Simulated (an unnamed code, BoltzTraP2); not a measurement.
# MgPbS2 (invented, started as CuAu-ordered zincblende): deformation potentials from strained cells

Aim: how do the band edges of MgPbS2 (invented, started as CuAu-ordered zincblende) move and split under small strains? The cell was relaxed beforehand at this level; its volume lies 16.9 % over that of the starting entry.

Calculated with the unnamed code; DFT LDA, scalar-relativistic, plane waves, PAW.

## Step 1: The starting structure

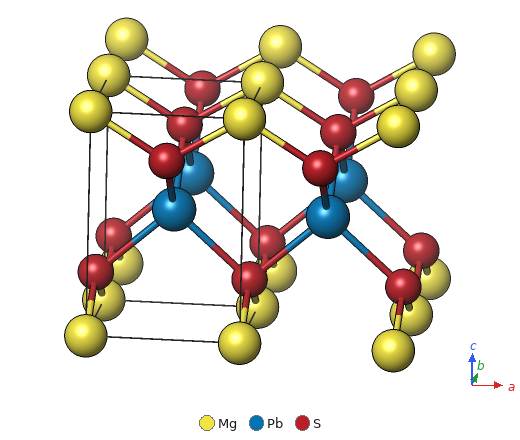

Start, viewed slightly off an axis; magnesium yellow, lead blue, sulfur red. 2×2×1 cells are drawn. Some periodic images of atoms are drawn too.

## Step 2: Tighter thresholds

The runs that follow take small differences, which need a base closer to rest than an ordinary relaxation gives.

input.yaml

```yaml
crystal:
  lattice:
    - [4.1829433698, 0.0, 0.0]
    - [0.0, 4.1829433698, 0.0]
    - [0.0, 0.0, 6.2379455832]
  atoms:
    - { symbol: Mg, position: [0.0, 0.0, 0.0] }
    - { symbol: Pb, position: [0.5, 0.5, 0.5] }
    - { symbol: S, position: [0.0, 0.5, 0.2039100649] }
    - { symbol: S, position: [0.5, 0.0, 0.7960899351] }
kpoints:
  mp_grid: { grid: [6, 6, 6] }
hamiltonian:
  xc: lda
scf:
  occupations: { method: fixed }
output:
  forces: true
  stress: true
  eigenvalues: true
relax:
  adjacent_minimum: "off"
  f_tol: 0.001
  max_steps: 60
  cell: { stress_tol: 0.01 }
```

Started as:

```console
> dft run input.yaml --threads 2 --pin off --max-ram 5120MiB --backend cpu --events-out ev --progress --plain --runs-dir out
```

Numbers of over 12 decimals in the logs are rounded to 6 here.

Log:

```text
Engine: dft, x86_64-unknown-linux-gnu
Pseudopotentials: kind: paw
Pseudopotential: Mg, paw, valence charge 10, recommended cutoff 420 eV (normal), Mg.paw
Pseudopotential: Pb, paw, valence charge 14, recommended cutoff 420 eV (normal), Pb.paw
Pseudopotential: S, paw, valence charge 6, recommended cutoff 420 eV (normal), S.paw
Functional definition: SPW92
  exchange = slater_x
  correlation = pw_c
[...]
F+E_penalty+E_count = -15246.14396512 eV   max|allowed force component| = 6.276e-4 eV/Å   (the final SCF, on the basis selected at the relaxed cell)
  cell:  # Å, volume = 109.1514 Å³
    - [4.182963, 0, 0]
    - [0, 4.182963, 0.0]
    - [0, 0.0, 6.238228]
  atoms:
    - { symbol: Mg, position: [0, 0, 0] }
    - { symbol: Pb, position: [0.5, 0.5, 0.5] }
    - { symbol: S, position: [0, 0.5, 0.203868] }
    - { symbol: S, position: [0.5, 0, 0.796132] }
[key lines of the parts left out:]
SCF converged after 5 iterations
Free energy (F): -15246.143965 eV
Fermi energy:    5.372952 eV
P = ⅓ Tr σ = -0.0046 GPa (-0.046 kbar)
```

Elapsed: 9.9 s, on 2 threads of Intel Xeon Platinum 8488C (Sapphire Rapids), shared host; peak memory 0.45 GiB.

Little changed from the start: no atom moved by 0.005 Å and no cell edge by 0.1 %.

This step gave:

- free energy: -15246.1440 eV
- pressure: -0.004649 GPa
- energy per atom: -3811.5360 eV
- volume per atom: 27.29 Å³
- VBM k: -0.5, -0.5, -0.5
- CBM k: -0.5, -0.5, 0
- gap on the ground-state mesh: 0.7370 eV
- direct gap on the ground-state mesh: 1.702 eV

## Step 3: Curvature at the band edges

Central differences along 13 directions give the curvature at each extremum. Two step lengths are used, which the caption names.

input.yaml

```yaml
crystal:
  lattice:
    - [4.1829625869, 0.0, 0.0]
    - [0.0, 4.1829625869, 0.0]
    - [0.0, 0.0, 6.2382284635]
  atoms:
    - { symbol: Mg, position: [0.0, 0.0, 0.0] }
    - { symbol: Pb, position: [0.5, 0.5, 0.5] }
    - { symbol: S, position: [0.0, 0.5, 0.2038676581] }
    - { symbol: S, position: [0.5, 0.0, 0.7961323419] }
kpoints:
  mp_grid: { grid: [6, 6, 6] }
hamiltonian:
  xc: lda
scf:
  occupations: { method: gaussian, width: 0.01 }
  n_extra_bands: 10
output:
  eigenvalues: true
  eigenstates:
    kpoints:
      - [-0.5, -0.5, 0.0]
      - [-0.494674087, -0.5, 0.0]
      - [-0.5, -0.494674087, 0.0]
      - [-0.5, -0.5, 0.007942759]
      - [-0.496234011, -0.496234011, 0.0]
      - [-0.496234011, -0.503765989, 0.0]
      - [-0.496234011, -0.5, 0.005616379]
      - [-0.496234011, -0.5, -0.005616379]
      [... 257 more points cut here ...]
checkpoint:
  read: start.run
  write: ck
  compress: false
  write_wavefunctions: false
  write_every: 100000
```

Log:

```text
[...]
Crystal: 4 atoms, lattice volume = 109.151 Å³
Basis set: ecut = 420 eV, 2125 PW (Γ)
Bands: 28, of which v1, the nominal top of the filled ones, is band 18 counted from 1 (17 counted from 0)
Symmetry: 8 space group operations
[...]
k-points: 40 of 216 (time reversal used)
[...]
--- Band table (eV; the first three rows and the last of 40) ---
  k-point 0: bands = [... 14 lower, 3.0119, 3.3000, 3.6661, 3.6661, 7.0294, 7.9067, 8.5200, 8.5200, ... 6 higher]
  k-point 1: bands = [... 14 lower, 2.5090, 3.5591, 3.5591, 3.8795, 7.0076, 7.9961, 8.6399, 8.6399, ... 6 higher]
  k-point 2: bands = [... 14 lower, 2.6241, 3.3008, 3.3008, 4.5509, 6.8156, 8.2343, 8.8933, 8.8933, ... 6 higher]
  k-point 39: bands = [... 14 lower, 1.8785, 1.8785, 2.2213, 5.3730, 7.6081, 7.6081, 9.6808, 9.7435, ... 6 higher]
[key lines of the parts left out:]
SCF converged after 3 iterations
Free energy (F): -15246.143965 eV
Fermi energy:    5.741402 eV
```

Wall time 19 s (2 threads); peak memory 0.68 GiB; 38 s of CPU time.

Numbers from this step:

```yaml
gap: 0.737 eV
least_direct_gap_at_the_extrema: 1.702 eV
```

Principal masses from central differences at 0.008 and 0.03 1/Å; none where several bands meet, where no mass tensor could be fitted or where the gap at the point is too small for a parabola. Band extrema:

```csv
band,point,k1,k2,k3,valleys in the zone,degeneracy,E - E_VBM (eV),direct gap there (eV),m1 (m_e),m2 (m_e),m3 (m_e),DOS mass of one valley (m_e),conductivity mass (m_e),non-parabolicity (1/eV)
conduction,M,-0.5,-0.5,0,1,2,0.737,2.152,-,-,-,-,-,-
conduction,Z,0,0,-0.5,1,1,1.23,1.702,0.28,0.28,0.359,0.305,0.303,-
conduction,R,0,-0.5,-0.5,2,1,1.359,3.115,0.49,0.615,0.629,0.574,0.571,-
valence,A,-0.5,-0.5,-0.5,1,1,0,2.235,0.276,0.883,0.883,0.599,0.51,-
valence,X,0,-0.5,0,2,1,-0.2282,2.321,0.308,1.13,16.4,1.79,0.715,-
```

The refined gap is 0.737 eV, within a few meV of the value on the ground-state mesh. Spin–orbit coupling is left out, and with these heavy atoms it can move the edges and change the masses.

## Step 4: Strained cell: uniform, +0.5 %

Uniform scaling of the cell gives the volume potentials and the stiffness against it.

The cell differs from the one that the last finished run ended in (a 4.183 → 4.204 Å, b 4.183 → 4.204 Å, c 6.238 → 6.269 Å).

input.yaml

```yaml
crystal:
  lattice:
    - [4.2038773999, 0.0, 0.0]
    - [0.0, 4.2038773999, 0.0]
    - [0.0, 0.0, 6.2694196058]
  atoms:
    - { symbol: Mg, position: [0.0, 0.0, 0.0] }
    - { symbol: Pb, position: [0.5, 0.5, 0.5] }
    - { symbol: S, position: [0.0, 0.5, 0.2038676581] }
    - { symbol: S, position: [0.5, 0.0, 0.7961323419] }
kpoints:
  mp_grid: { grid: [6, 6, 4] }
hamiltonian:
  xc: lda
scf:
  occupations: { method: gaussian, width: 0.01 }
  n_extra_bands: 8
output:
  forces: true
  stress: true
  eigenvalues: true
  eigenstates:
    kpoints:
      - [0.5, 0.5, 0.0]
      - [0.0, 0.0, 0.5]
      - [0.0, 0.5, 0.5]
      - [0.5, 0.0, 0.5]
      - [0.5, 0.5, 0.5]
  write_potential: true
  volumetric_format: npy
relax:
  adjacent_minimum: "off"
  f_tol: 0.002
  max_steps: 30
```

Log:

```text
[...]
k-point 29: bands = [... 14 lower, 1.7773, 1.7773, 2.1114, 5.1920, 7.4405, 7.4405, 9.5114, 9.5809, ... 4 higher]
--- Relaxed structure (3 steps of the walk, 3 accepted, 0 SCFs on fresh bases) ---
  F+E_penalty+E_count = -15246.13975316 eV   max|allowed force component| = 1.296e-5 eV/Å
  atoms:
    - { symbol: Mg, position: [0, 0.0, 0] }
    - { symbol: Pb, position: [0.5, 0.5, 0.5] }
    - { symbol: S, position: [0, 0.5, 0.204337] }
    - { symbol: S, position: [0.5, 0.0, 0.795663] }
[key lines of the parts left out:]
SCF converged after 3 iterations
Free energy (F): -15246.139753 eV
Fermi energy:    5.584763 eV
P = ⅓ Tr σ = -0.7249 GPa (-7.249 kbar)
```

Elapsed: 7.4 s, on 2 threads; peak memory 0.44 GiB.

Hardly anything moved in the relaxation; the energy changed by under 0.2 meV an atom.

From the run's Fermi level; bands 1 to 18 are filled. Levels at the listed points:

```csv
k1,k2,k3,band 16 (eV),band 17 (eV),band 18 (eV),band 19 (eV),band 20 (eV),band 21 (eV)
0.5,0.5,0,-3.527,-3.228,-1.764,0.3929,0.3929,3.325
0,0,0.5,-2.619,-2.619,-0.8585,0.8464,2.663,3.166
0,0.5,0.5,-2.647,-2.393,-2.116,0.9826,2.796,3.311
0.5,0,0.5,-2.647,-2.393,-2.116,0.9826,2.796,3.311
0.5,0.5,0.5,-3.807,-3.473,-0.3928,1.856,1.856,3.927
```

The pressure is -0.72 GPa.

## Step 5: Strained cell: uniform, -0.5 %

The opposite sign, so that central differences cancel the even orders.

The cell differs from the one that the last finished run ended in (a 4.204 → 4.162 Å, b 4.204 → 4.162 Å, c 6.269 → 6.207 Å).

Changes to input.yaml since step 4:

```diff
@@ -2,5 +2,5 @@
   lattice:
-    - [4.2038773999, 0.0, 0.0]
-    - [0.0, 4.2038773999, 0.0]
-    - [0.0, 0.0, 6.2694196058]
+    - [4.162047774, 0.0, 0.0]
+    - [0.0, 4.162047774, 0.0]
+    - [0.0, 0.0, 6.2070373212]
   atoms:
```

Log:

```text
[...]
Crystal: 4 atoms, lattice volume = 107.522 Å³
Basis set: ecut = 420 eV, 2109 PW (Γ)
Bands: 26, of which v1, the nominal top of the filled ones, is band 18 counted from 1 (17 counted from 0)
Symmetry: 8 space group operations
[...]
k-points: 30 of 144 (time reversal used)
[...]
k-point 29: bands = [... 14 lower, 1.9823, 1.9823, 2.3342, 5.5593, 7.7796, 7.7796, 9.8533, 9.9088, ... 4 higher]
--- Relaxed structure (3 steps of the walk, 3 accepted, 0 SCFs on fresh bases) ---
  F+E_penalty+E_count = -15246.13963619 eV   max|allowed force component| = 1.976e-5 eV/Å
  atoms:
    - { symbol: Mg, position: [0, 0.0, 0] }
    - { symbol: Pb, position: [0.5, 0.5, 0.500000] }
    - { symbol: S, position: [0, 0.5, 0.203439] }
    - { symbol: S, position: [0.5, 0.0, 0.796561] }
[key lines of the parts left out:]
SCF converged after 3 iterations
Free energy (F): -15246.139636 eV
Fermi energy:    5.902176 eV
P = ⅓ Tr σ = 0.7746 GPa (7.746 kbar)
```

Run time: 7.3 s. Hardware: 2 threads; peak memory 0.44 GiB; 14 s of CPU time.

Hardly anything moved in the relaxation; the energy changed by under 0.2 meV an atom.

From the run's Fermi level; bands 1 to 18 are filled. Levels at the listed points:

```csv
k1,k2,k3,band 16 (eV),band 17 (eV),band 18 (eV),band 19 (eV),band 20 (eV),band 21 (eV)
0.5,0.5,0,-3.621,-3.314,-1.804,0.343,0.343,3.307
0,0,0.5,-2.683,-2.683,-0.8221,0.8762,2.651,3.206
0,0.5,0.5,-2.714,-2.447,-2.131,0.9985,2.834,3.375
0.5,0,0.5,-2.714,-2.447,-2.131,0.9985,2.834,3.375
0.5,0.5,0.5,-3.92,-3.568,-0.3429,1.877,1.877,3.951
```

The pressure is 0.77 GPa.

## Step 6: Strained cell: along x, +0.5 %

A stretch along x gives the potentials and stresses for that axis.

The cell differs from the one that the last finished run ended in (a 4.162 → 4.204 Å, b 4.162 → 4.183 Å, c 6.207 → 6.238 Å).

Changes to input.yaml since step 5:

```diff
@@ -2,5 +2,5 @@
   lattice:
-    - [4.162047774, 0.0, 0.0]
-    - [0.0, 4.162047774, 0.0]
-    - [0.0, 0.0, 6.2070373212]
+    - [4.2038773999, 0.0, 0.0]
+    - [0.0, 4.1829625869, 0.0]
+    - [0.0, 0.0, 6.2382284635]
   atoms:
```

Log:

```text
[...]
Crystal: 4 atoms, lattice volume = 109.697 Å³
Basis set: ecut = 420 eV, 2135 PW (Γ)
Bands: 26, of which v1, the nominal top of the filled ones, is band 18 counted from 1 (17 counted from 0)
Symmetry: 4 space group operations
[...]
k-points: 48 of 144 (time reversal used)
[...]
k-point 47: bands = [... 14 lower, 1.8418, 1.8483, 2.1861, 5.3205, 7.5497, 7.5761, 9.6374, 9.6932, ... 4 higher]
--- Relaxed structure (4 steps of the walk, 4 accepted, 0 SCFs on fresh bases) ---
  F+E_penalty+E_count = -15246.14300299 eV   max|allowed force component| = 4.664e-5 eV/Å
  atoms:
    - { symbol: Mg, position: [0.0, 0.0, -0.000355464] }
    - { symbol: Pb, position: [0.5, 0.5, 0.499577] }
    - { symbol: S, position: [0.0, 0.5, 0.204306] }
    - { symbol: S, position: [0.5, 0.0, 0.796472] }
[key lines of the parts left out:]
SCF converged after 5 iterations
Free energy (F): -15246.143003 eV
Fermi energy:    5.689722 eV
P = ⅓ Tr σ = -0.2394 GPa (-2.394 kbar)
```

Run time: 15 s. Hardware: 2 threads; peak memory 0.47 GiB; 29 s of CPU time.

Hardly anything moved in the relaxation; the energy changed by under 0.2 meV an atom.

From the run's Fermi level; bands 1 to 18 are filled. Levels at the listed points:

```csv
k1,k2,k3,band 16 (eV),band 17 (eV),band 18 (eV),band 19 (eV),band 20 (eV),band 21 (eV)
0.5,0.5,0,-3.554,-3.254,-1.774,0.3692,0.3875,3.324
0,0,0.5,-2.662,-2.63,-0.8485,0.8536,2.659,3.172
0,0.5,0.5,-2.688,-2.429,-2.127,0.9928,2.787,3.326
0.5,0,0.5,-2.664,-2.406,-2.112,1.004,2.816,3.336
0.5,0.5,0.5,-3.841,-3.504,-0.3692,1.86,1.886,3.948
```

## Step 7: Strained cell: along x, -0.5 %

The same strain reversed: the difference of the two runs gives the linear term.

The cell differs from the one that the last finished run ended in (a 4.204 → 4.162 Å).

Changes to input.yaml since step 6:

```diff
@@ -2,3 +2,3 @@
   lattice:
-    - [4.2038773999, 0.0, 0.0]
+    - [4.162047774, 0.0, 0.0]
     - [0.0, 4.1829625869, 0.0]
```

Log:

```text
[...]
Crystal: 4 atoms, lattice volume = 108.606 Å³
Basis set: ecut = 420 eV, 2117 PW (Γ)
Bands: 26, of which v1, the nominal top of the filled ones, is band 18 counted from 1 (17 counted from 0)
Symmetry: 4 space group operations
[...]
k-points: 48 of 144 (time reversal used)
[...]
k-point 47: bands = [... 14 lower, 1.9097, 1.9160, 2.2574, 5.4268, 7.6407, 7.6682, 9.7254, 9.7767, ... 4 higher]
--- Relaxed structure (5 steps of the walk, 4 accepted, 0 SCFs on fresh bases) ---
  F+E_penalty+E_count = -15246.14299969 eV   max|allowed force component| = 5.099e-5 eV/Å
  atoms:
    - { symbol: Mg, position: [0.0, 0.0, 0.000374509] }
    - { symbol: Pb, position: [0.5, 0.5, 0.500429] }
    - { symbol: S, position: [0.0, 0.5, 0.203459] }
    - { symbol: S, position: [0.5, 0.0, 0.795738] }
[key lines of the parts left out:]
SCF converged after 2 iterations
Free energy (F): -15246.143000 eV
Fermi energy:    5.785054 eV
P = ⅓ Tr σ = 0.2438 GPa (2.438 kbar)
```

Wall time 18 s (2 threads); peak memory 0.47 GiB.

No atom moved by 0.005 Å in the relaxation.

From the run's Fermi level; bands 1 to 18 are filled. Levels at the listed points:

```csv
k1,k2,k3,band 16 (eV),band 17 (eV),band 18 (eV),band 19 (eV),band 20 (eV),band 21 (eV)
0.5,0.5,0,-3.581,-3.279,-1.783,0.3582,0.3771,3.318
0,0,0.5,-2.663,-2.629,-0.8239,0.8791,2.663,3.213
0,0.5,0.5,-2.663,-2.401,-2.111,0.9979,2.853,3.37
0.5,0,0.5,-2.688,-2.425,-2.126,0.9865,2.824,3.359
0.5,0.5,0.5,-3.869,-3.528,-0.3582,1.856,1.883,3.94
```

## Step 8: Strained cell: along z, +0.5 %

A stretch along z gives the potentials and stresses for that axis.

The cell differs from the one that the last finished run ended in (a 4.162 → 4.183 Å, c 6.238 → 6.269 Å).

Changes to input.yaml since step 7:

```diff
@@ -2,5 +2,5 @@
   lattice:
-    - [4.162047774, 0.0, 0.0]
+    - [4.1829625869, 0.0, 0.0]
     - [0.0, 4.1829625869, 0.0]
-    - [0.0, 0.0, 6.2382284635]
+    - [0.0, 0.0, 6.2694196058]
   atoms:
```

Log:

```text
[...]
Crystal: 4 atoms, lattice volume = 109.697 Å³
Basis set: ecut = 420 eV, 2133 PW (Γ)
Bands: 26, of which v1, the nominal top of the filled ones, is band 18 counted from 1 (17 counted from 0)
Symmetry: 8 space group operations
[...]
k-points: 30 of 144 (time reversal used)
[...]
k-point 29: bands = [... 14 lower, 1.8442, 1.8442, 2.1818, 5.2966, 7.5308, 7.5308, 9.5988, 9.6639, ... 4 higher]
--- Relaxed structure (3 steps of the walk, 3 accepted, 0 SCFs on fresh bases) ---
  F+E_penalty+E_count = -15246.14298401 eV   max|allowed force component| = 1.130e-5 eV/Å
  atoms:
    - { symbol: Mg, position: [0, 0, 0] }
    - { symbol: Pb, position: [0.500000, 0.500000, 0.500000] }
    - { symbol: S, position: [0, 0.500000, 0.204275] }
    - { symbol: S, position: [0.500000, 0, 0.795725] }
[key lines of the parts left out:]
SCF converged after 3 iterations
Free energy (F): -15246.142984 eV
Fermi energy:    5.678903 eV
P = ⅓ Tr σ = -0.2636 GPa (-2.636 kbar)
```

It took 8 s on 2 threads; peak memory 0.44 GiB; 15 s of CPU time.

From the run's Fermi level; bands 1 to 18 are filled. Levels at the listed points:

```csv
k1,k2,k3,band 16 (eV),band 17 (eV),band 18 (eV),band 19 (eV),band 20 (eV),band 21 (eV)
0.5,0.5,0,-3.554,-3.253,-1.772,0.3824,0.3824,3.319
0,0,0.5,-2.619,-2.619,-0.8346,0.8718,2.667,3.208
0,0.5,0.5,-2.647,-2.388,-2.115,0.9765,2.833,3.344
0.5,0,0.5,-2.647,-2.388,-2.115,0.9765,2.833,3.344
0.5,0.5,0.5,-3.835,-3.497,-0.3823,1.852,1.852,3.92
```

[end of part 1 of 2]

[Launcher and loader lines and one remark on files are left out of these logs.]

[Logs are printed without paths, hosts, clocks, repeated set-up lines and the standing remarks that a program may print on its own settings, such as how far it seeks lower states.]

[Hosts, paths, dates, database ids (printed as entryN), source tags and the programs' standing remarks are cut or masked in the printed files.]
